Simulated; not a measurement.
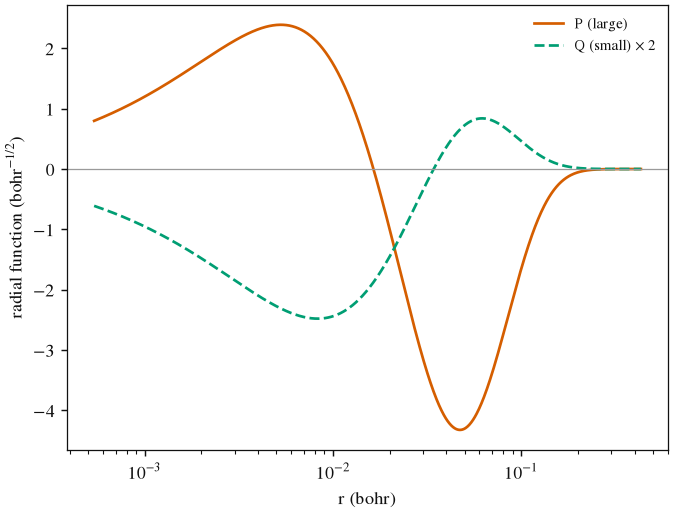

System: the Np⁸³⁺ ion, configuration [Ne]. Computed with the in-house radial solver: Dirac Kohn-Sham, LDA (Slater exchange, Perdew-Wang correlation), spin-unpolarised, spherical densities, finite nucleus.

```
Z 93
configuration [Ne] 3s0 3p0
relativity Dirac
functional lda,pw
spin unpolarised
j_filling average
nucleus finite rms 5.7436 fm
c 137.035999084
```

The plot shows the large and small radial components of one occupied spinor.

Which spinor (n, l, j) is it?

Answer. It is 2s1/2. The spinor has κ = −1: the large component has l = 0 and 1 radial node (r = 0.0164 bohr), the small one has l = 1. The small component carries 3.2 % of the norm; ⟨r⟩ = 0.0549 bohr and the eigenvalue is −30.49 keV. The nodes of P give n − l − 1 and its extent picks the shell; Q has as many nodes as P for κ < 0 and one more for κ > 0.

Timing: the run behind this needed 0.06 s (wall time) on one thread (processor not recorded).
